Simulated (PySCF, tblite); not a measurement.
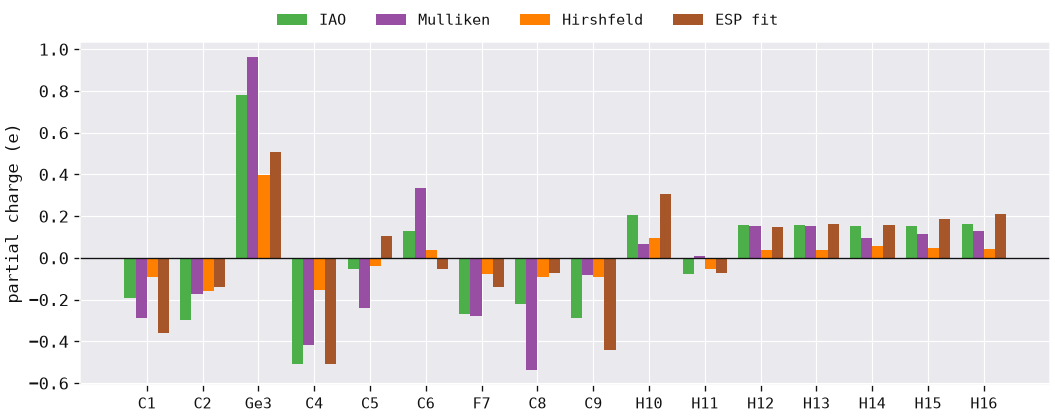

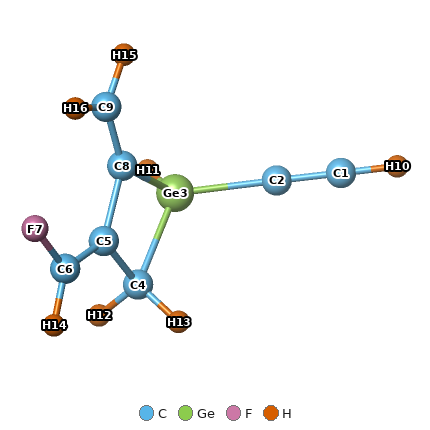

Atomic charges of C₇H₇FGe, SMILES C#[C][Ge@H]1[CH2]/C(=C/F)[C]1=C, singlet by 4 schemes, PBE0/pcSseg-1 in PySCF 2.14.0, at a GFN2-xTB geometry (a minimum by its frequencies).

**On which atom do the schemes disagree most?**

On Ge3: IAO 0.78, Mulliken 0.96, Hirshfeld 0.40, ESP fit 0.51 e.

**Which scheme gives the smallest charges overall?**

Hirshfeld: mean absolute charge Hirshfeld 0.09, ESP fit 0.22, IAO 0.24, Mulliken 0.25 e.

Known limits of this run: the tight-binding geometry is rougher than a DFT one and adds to the error.

Cost (inputs of 16 atoms): wall time 89 s, on one thread of Arm Neoverse N1. The hosts were shared with other jobs.
